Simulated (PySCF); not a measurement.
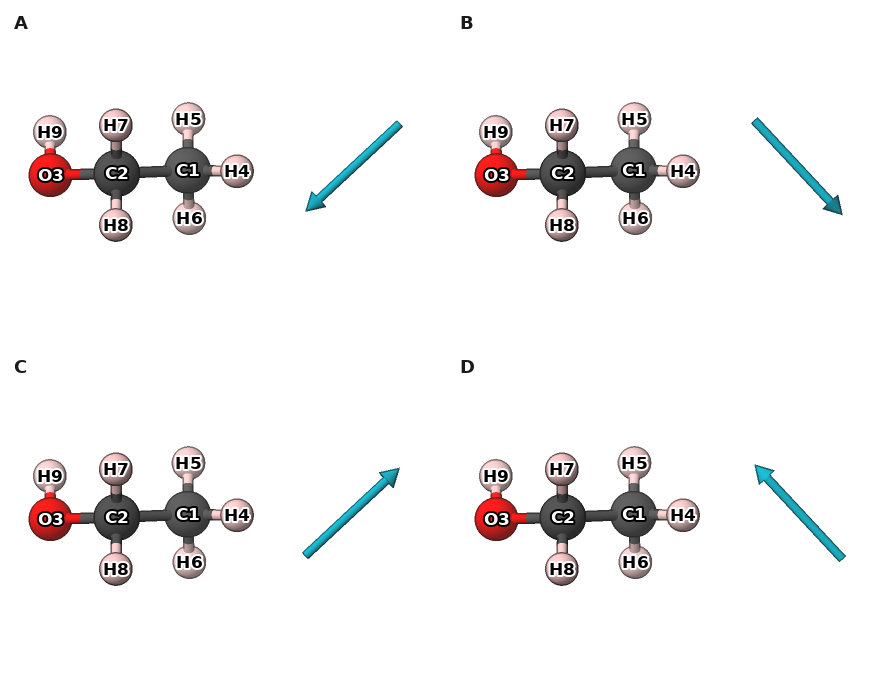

The same molecule four times, each with an arrow. The geometry was computed by an optimisation with GFN2-xTB. No frequency run is at hand to confirm it as a minimum. Properties computed with PBE0/pcSseg-1, gas phase (PySCF 2.14.0).

Which arrow points along the dipole moment, from the negative to the positive end?

Answer. C. The dipole moment is 1.71 D; it points from the side of O3, H8 to the side of H4, H5 (the outermost atoms at the two ends).

Timing: the PBE0/pcSseg-1 NMR shielding run behind this (9 atoms in its input) took 4.2 s on one thread (processor not recorded).
